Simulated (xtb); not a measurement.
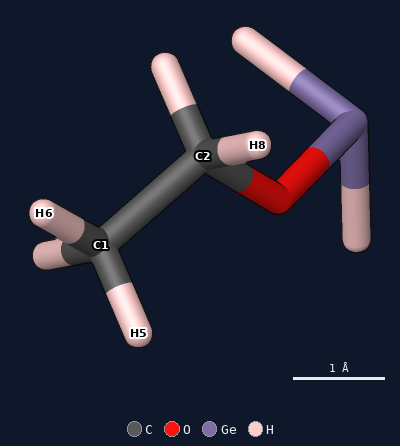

*The structure as given in the input (stick view, seen at a tilt; atoms are numbered from 1 in the order of the input). Sticks mark near contacts.*

Bond lengths as drawn: C–C 1.52 Å, C–H 1.09 to 1.10 Å, C–O 1.40 Å, Ge–H 1.58 to 1.61 Å and Ge–O 1.78 Å.

**Run report: C2H7GeO, property calculation**

System: C2H7GeO, multiplicity 2, SMILES CC[O][GeH2].
Method: GFN2-xTB, ALPB solvent hexadecane (xtb 6.7.1).

The geometry comes from this level: GFN2-xTB.

The input (coord):
```
$coord angs
    -1.1458800     1.0671000     0.3237100  C
    -0.1040000     0.0448500     0.7628200  C
     0.0629800    -0.9099700    -0.2491800  O
     1.5256100    -1.7385600    -0.8276600  Ge
    -2.0854500     0.5658700     0.1089600  H
    -1.3002500     1.8005800     1.1100700  H
    -0.8091700     1.5717400    -0.5777300  H
    -0.4450500    -0.4563100     1.6778800  H
     0.8431800     0.5556700     0.9805700  H
     2.5399100    -0.5047800    -1.0490700  H
     0.9181100    -1.9962000    -2.2603800  H
$end
```

Hardware: 1 thread of AMD EPYC (Zen 3), 176 GiB of memory available, shared host.

Launched with:
```bash
xtb coord -u 1 --gfn 2 --alpb hexadecane bar1M --ceh > coord.out
```

What the program printed:
```
* xtb version 6.7.1
   ID    Z sym.   atoms
    1    6 C      1, 2
    2    8 O      3
    3   32 Ge     4
    4    1 H      5-11

           -------------------------------------------------
          |                Calculation Setup                |
           -------------------------------------------------

          program call               : xtb coord -u 1 --gfn 2 --alpb hexadecane bar1M --ceh
          coordinate file            : coord
          omp threads                :                     1

------------------------------------
 Calculation of CEH charges
 CEH charges written to ceh.charges
------------------------------------

           -------------------------------------------------
          |                 G F N 2 - x T B                 |
           -------------------------------------------------

      * Hamiltonian:
        H0-scaling (s, p, d)           1.850000    2.230000    2.230000
        zeta-weighting                 0.500000
      * Dispersion:
        s8                             2.700000
        a1                             0.520000
        a2                             5.000000
        s9                             5.000000
      * Repulsion:
        kExp                           1.500000    1.000000
        rExp                           1.000000
      * Coulomb:
        alpha                          2.000000
        third order                    shell-resolved
        anisotropic                    true
        a3                             3.000000
        a5                             4.000000
        cn-shift                       1.200000
        cn-exp                         4.000000
        max-rad                        5.000000

      * Solvation model:               ALPB
        Solvent                        hexadecane
        Parameter file                 internal GFN2-xTB/ALPB
        Dielectric constant                1.8800E+00
        Reference state                gsolv [1 bar gas/1 M solution]
        Free energy shift                  7.4282E-03 Eh       4.6612E+00 kcal/mol
        Temperature                        2.9815E+02 K
        Density                            6.6000E-01 kg/L
        Solvent mass                       8.6180E+01 g/mol
        Interaction kernel             P16
        Born radius scaling (c1)           1.2593E+00
        Born radii integrator          GBOBC
        Born offset                        0.0000E+00 a0       0.0000E+00 AA
        H-bond correction              false
        Ion screening                  false
        Surface tension                    1.0000E-05 Eh       1.5569E+01 dyn/cm
        Grid points                               230 per atom

          ...................................................
          :                      SETUP                      :
          :.................................................:
          :  # basis functions                  29          :
          :  # atomic orbitals                  28          :
          :  # shells                           16          :
          :  # electrons                        25          :
          :  max. iterations                   250          :
          :  Hamiltonian                  GFN2-xTB          :
          :  restarted?                      false          :
          :  GBSA solvation                   true          :
          :  PC potential                    false          :
          :  electronic temp.          300.0000000     K    :
          :  accuracy                    1.0000000          :
          :  -> integral cutoff          0.2500000E+02      :
          :  -> integral neglect         0.1000000E-07      :
          :  -> SCF convergence          0.1000000E-05 Eh   :
          :  -> wf. convergence          0.1000000E-03 e    :
          :  Broyden damping             0.4000000          :
          :  net charge                          0          :
          :  unpaired electrons                  1          :
          ...................................................

 iter      E             dE          RMSdq      gap      omega  full diag
   1    -13.7594106 -0.137594E+02  0.415E+00    4.88       0.0  T
   2    -13.8407835 -0.813728E-01  0.616E+00    5.68       1.0  T
   3    -13.8897369 -0.489534E-01  0.494E+00    5.62       1.0  T
   4    -13.9316821 -0.419452E-01  0.690E-01    5.45       1.0  T
   5    -13.9323698 -0.687744E-03  0.389E-01    5.42       1.0  T
   6    -13.9328721 -0.502272E-03  0.115E-01    5.44       1.0  T
   7    -13.9328772 -0.511722E-05  0.539E-02    5.44       1.0  T
   8    -13.9328852 -0.793033E-05  0.111E-02    5.44       2.7  T
   9    -13.9328855 -0.336924E-06  0.626E-03    5.44       4.8  T
  10    -13.9328856 -0.874402E-07  0.109E-03    5.44      27.6  T
  11    -13.9328856 -0.326937E-08  0.691E-04    5.44      43.6  T
  12    -13.9328856 -0.102902E-08  0.148E-04    5.44     203.5  T

   *** convergence criteria satisfied after 12 iterations ***

         #    Occupation            Energy/Eh            Energy/eV
      -------------------------------------------------------------
         1        2.0000           -0.6875792             -18.7100
       ...           ...                  ...                  ...
         7        2.0000           -0.5105072             -13.8916
         8        2.0000           -0.4696658             -12.7803
         9        2.0000           -0.4669985             -12.7077
        10        2.0000           -0.4364267             -11.8758
        11        2.0000           -0.4265148             -11.6061
        12        2.0000           -0.4172329             -11.3535
        13        1.0000           -0.3471579              -9.4466 (HOMO)
        14                         -0.1470992              -4.0028 (LUMO)
        15                         -0.1426394              -3.8814
        16                         -0.0416931              -1.1345
        17                          0.0269044               0.7321
        18                          0.0410891               1.1181
       ...                                ...                  ...
        28                          0.8734849              23.7687
      -------------------------------------------------------------
                  HL-Gap            0.2000587 Eh            5.4439 eV
             Fermi-level           -0.3146620 Eh           -8.5624 eV

 SCC (total)                   0 d,  0 h,  0 min,  0.008 sec
 SCC setup                      ...        0 min,  0.000 sec (  4.272%)
 Dispersion                     ...        0 min,  0.000 sec (  0.655%)
 classical contributions        ...        0 min,  0.000 sec (  0.253%)
 integral evaluation            ...        0 min,  0.001 sec ( 14.392%)
 iterations                     ...        0 min,  0.004 sec ( 50.382%)
 molecular gradient             ...        0 min,  0.002 sec ( 27.974%)
 printout                       ...        0 min,  0.000 sec (  1.764%)

         :::::::::::::::::::::::::::::::::::::::::::::::::::::
         ::                     SUMMARY                     ::
         :::::::::::::::::::::::::::::::::::::::::::::::::::::
         :: total energy             -13.818407475815 Eh    ::
         :: total w/o Gsasa/hb       -13.816452003664 Eh    ::
         :: gradient norm              0.002568244831 Eh/a0 ::
         :: HOMO-LUMO gap              5.443874005517 eV    ::
         ::.................................................::
         :: SCC energy               -13.932881580370 Eh    ::
         :: -> isotropic ES            0.014057788353 Eh    ::
         :: -> anisotropic ES          0.001657993400 Eh    ::
         :: -> anisotropic XC          0.003988033978 Eh    ::
         :: -> dispersion             -0.005408625302 Eh    ::
         :: -> Gsolv                  -0.002859545650 Eh    ::
         ::    -> Gelec               -0.000904073499 Eh    ::
         ::    -> Gsasa               -0.009383645566 Eh    ::
         ::    -> Ghb                  0.000000000000 Eh    ::
         ::    -> Gshift               0.007428173415 Eh    ::
         :: repulsion energy           0.114474104556 Eh    ::
         :: add. restraining           0.000000000000 Eh    ::
         :: total charge               0.000000000000 e     ::
         :::::::::::::::::::::::::::::::::::::::::::::::::::::

           -------------------------------------------------
          |                Property Printout                |
           -------------------------------------------------

    * Orbital Energies and Occupations

         #    Occupation            Energy/Eh            Energy/eV
      -------------------------------------------------------------
         1        2.0000           -0.6875792             -18.7100
         2        2.0000           -0.6444558             -17.5365
         3        2.0000           -0.6062895             -16.4980
         4        2.0000           -0.5817805             -15.8311
         5        2.0000           -0.5381940             -14.6450
         6        2.0000           -0.5256392             -14.3034
         7        2.0000           -0.5105072             -13.8916
         8        2.0000           -0.4696658             -12.7803
         9        2.0000           -0.4669985             -12.7077
        10        2.0000           -0.4364267             -11.8758
        11        2.0000           -0.4265148             -11.6061
        12        2.0000           -0.4172329             -11.3535
        13        1.0000           -0.3471579              -9.4466 (HOMO)
        14                         -0.1470992              -4.0028 (LUMO)
        15                         -0.1426394              -3.8814
        16                         -0.0416931              -1.1345
        17                          0.0269044               0.7321
        18                          0.0410891               1.1181
        19                          0.0740494               2.0150
        20                          0.1262206               3.4346
        21                          0.1600928               4.3563
        22                          0.1898537               5.1662
        23                          0.1992888               5.4229
        24                          0.2272259               6.1831
       ...                                ...                  ...
        28                          0.8734849              23.7687
      -------------------------------------------------------------
                  HL-Gap            0.2000587 Eh            5.4439 eV
             Fermi-level           -0.3146620 Eh           -8.5624 eV

     #   Z          covCN         q      C6AA      α(0)
     1   6 C        3.751    -0.113    22.716     6.797
     2   6 C        3.699     0.097    19.132     6.256
     3   8 O        1.630    -0.361    20.127     6.056
     4  32 Ge       2.607     0.241   216.466    28.752
     5   1 H        0.925     0.054     2.265     2.353
     6   1 H        0.925     0.047     2.362     2.403
     7   1 H        0.925     0.052     2.297     2.370
     8   1 H        0.924     0.030     2.592     2.518
     9   1 H        0.923     0.021     2.713     2.576
    10   1 H        0.891    -0.051     4.132     3.181
    11   1 H        0.911    -0.017     3.372     2.872

 Mol. C6AA /au·bohr⁶  :       1572.327892
 Mol. C8AA /au·bohr⁸  :      61850.947250
 Mol. α(0) /au        :         66.134473

Wiberg/Mayer (AO) data.
largest (>0.10) Wiberg bond orders for each atom

 ---------------------------------------------------------------------------
     #   Z sym  total        # sym  WBO       # sym  WBO       # sym  WBO
 ---------------------------------------------------------------------------
     1   6 C    3.993 --     2 C    1.002     7 H    0.987     5 H    0.986
                             6 H    0.984
     2   6 C    3.953 --     1 C    1.002     3 O    0.983     9 H    0.973
                             8 H    0.968
     3   8 O    2.295 --     4 Ge   1.172     2 C    0.983
     4  32 Ge   2.859 --     3 O    1.172    11 H    0.820    10 H    0.815
     5   1 H    0.997 --     1 C    0.986
     6   1 H    0.997 --     1 C    0.984
     7   1 H    0.997 --     1 C    0.987
     8   1 H    0.999 --     2 C    0.968
     9   1 H    1.000 --     2 C    0.973
    10   1 H    0.973 --     4 Ge   0.815
    11   1 H    0.973 --     4 Ge   0.820
 ---------------------------------------------------------------------------

Topologies differ in total number of bonds
Writing topology from bond orders to xtbtopo.mol

molecular dipole:
                 x           y           z       tot (Debye)
 q only:        0.202       0.091       0.224
   full:        0.131       0.178       0.454       1.284
molecular quadrupole (traceless):
                xx          xy          yy          xz          yz          zz
 q only:        0.222      -3.257       0.710      -0.820       0.881      -0.931
  q+dip:        0.071      -0.958       0.391       0.502      -1.187      -0.462
   full:       -0.510      -1.918       0.772      -0.066      -0.392      -0.262

           -------------------------------------------------
          | TOTAL ENERGY              -13.818407475815 Eh   |
          | GRADIENT NORM               0.002568244831 Eh/α |
          | HOMO-LUMO GAP               5.443874005517 eV   |
           -------------------------------------------------

------------------------------------------------------------------------
------------------------------------------------------------------------
 total:
 *  cpu-time:     0 d,  0 h,  0 min,  0.024 sec
 * ratio c/w:     0.998 speedup
 SCF:
 *  cpu-time:     0 d,  0 h,  0 min,  0.008 sec
 * ratio c/w:     1.000 speedup
```

Standard error:
```
normal termination of xtb
```

Key numbers:

| quantity | value |
| --- | --- |
| outcome | converged |
| electrons treated | 25 |
| total energy | −13.818407 hartree |
| dispersion energy | −0.005409 hartree |
| solvation energy | −0.002860 hartree |
| basis functions | 29 |
| dipole moment | 1.28 D |
| peak memory | 0.073 GiB |
